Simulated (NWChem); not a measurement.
## Run report: CH2ClNSi, single-point calculation

System: CH2ClNSi, SMILES N#C[SiH2]Cl.
Method: PBE/def2-SVPD, RKS (NWChem 7.3.0).

A bond length was changed on purpose from its optimised value.

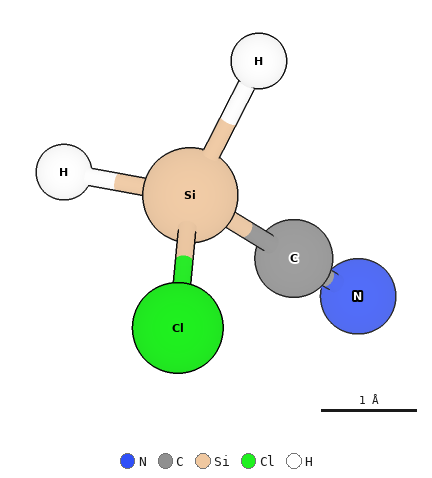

Fig. 1: The structure as given in the input (ball-and-stick view, seen at a tilt). Bond lengths as drawn: Cl–Si 2.03 Å, C–N 1.15 Å, C–Si 1.85 Å and H–Si 1.47 to 1.70 Å.

Input:
```python
from ase import Atoms
from ase.calculators.nwchem import NWChem

mol = Atoms('NCSiClHH', positions=[
    [0.725046, -2.319972, 0.698819],
    [0.418146, -1.285772, 0.295819],
    [-0.045754, 0.383028, -0.339781],
    [-1.884154, 0.250128, -1.200881],
    [0.958546, 0.774228, -1.346481],
    [-0.096700, 1.443000, 0.983200],
])

calc = NWChem(
    label='ch2clnsi',
    theory='dft',
    memory='2200 mb',
    basis='def2-SVPD',
    basispar='spherical bse',
    dft={'xc': 'xpbe96 cpbe96', 'mult': '1', 'grid': 'fine', 'convergence': 'energy 1e-08', 'iterations': '100', 'mulliken': None},
    task='energy',
)
mol.calc = calc

e = mol.get_potential_energy()
print(f"E = {e:.6f} eV")
print("dipole (e A):", mol.get_dipole_moment().round(4))
```

File ch2clnsi.nwi:
```
title "ch2clnsi"

permanent_dir ch2clnsi

scratch_dir ch2clnsi

start ch2clnsi

geometry units angstrom nocenter noautosym noautoz
  N  7.2504599999999997e-01 -2.3199719999999999e+00 6.9881899999999997e-01
  C  4.1814600000000002e-01 -1.2857719999999999e+00 2.9581900000000000e-01
  Si -4.5754000000000003e-02 3.8302799999999998e-01 -3.3978100000000000e-01
  Cl -1.8841540000000001e+00 2.5012800000000002e-01 -1.2008810000000001e+00
  H  9.5854600000000001e-01 7.7422800000000003e-01 -1.3464810000000000e+00
  H  -9.6699999999999994e-02 1.4430000000000001e+00 9.8319999999999996e-01
end

memory 2200 mb

basis spherical bse noprint
   * library def2-SVPD
end

dft
  xc xpbe96 cpbe96
  mult 1
  grid fine
  convergence energy 1e-08
  iterations 100
  mulliken
end

task dft energy
```

Command:
```bash
export ASE_NWCHEM_COMMAND="nwchem PREFIX.nwi > PREFIX.nwo"
python run.py
```

Output:
```
E = -22939.860102 eV
dipole (e A): [-0.0026  0.576  -0.1798]
```

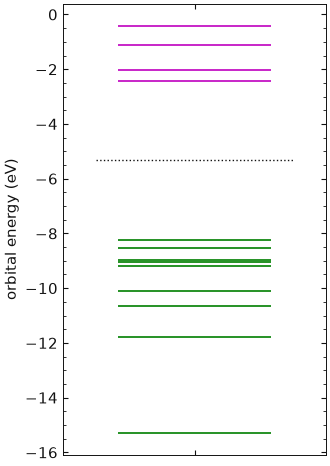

Fig. 2: Orbital energies near the frontier; the dotted line parts filled from empty levels, and levels within 0.02 eV of each other stand side by side. Highest filled −8.23 eV, lowest empty −2.42 eV, 5.81 eV apart.

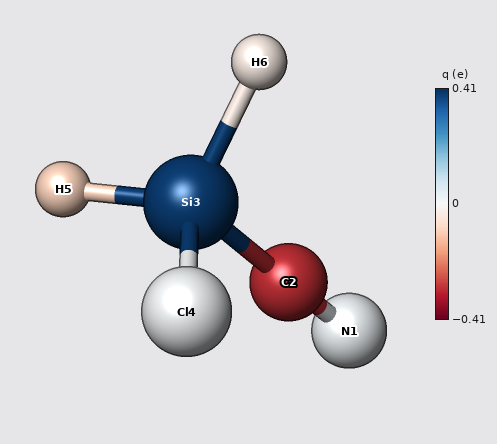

Fig. 3: Löwdin charges, as the colour of each atom (ball-and-stick view, seen at a tilt; atoms are numbered from 1 in the order of the input). By element: N +0.02, C −0.30, Si +0.39, Cl +0.01 and H −0.09 to −0.03 e.

Summary:

```tsv
quantity	value
outcome	converged
total energy	−843.024316 hartree
basis functions	107
HOMO	−8.23 eV
LUMO	−2.42 eV
dipole moment	2.90 D
hardware	1 thread of Intel Xeon (Granite Rapids), 192 GiB of memory available, shared host
wall time	20 s
peak memory	0.11 GiB
```
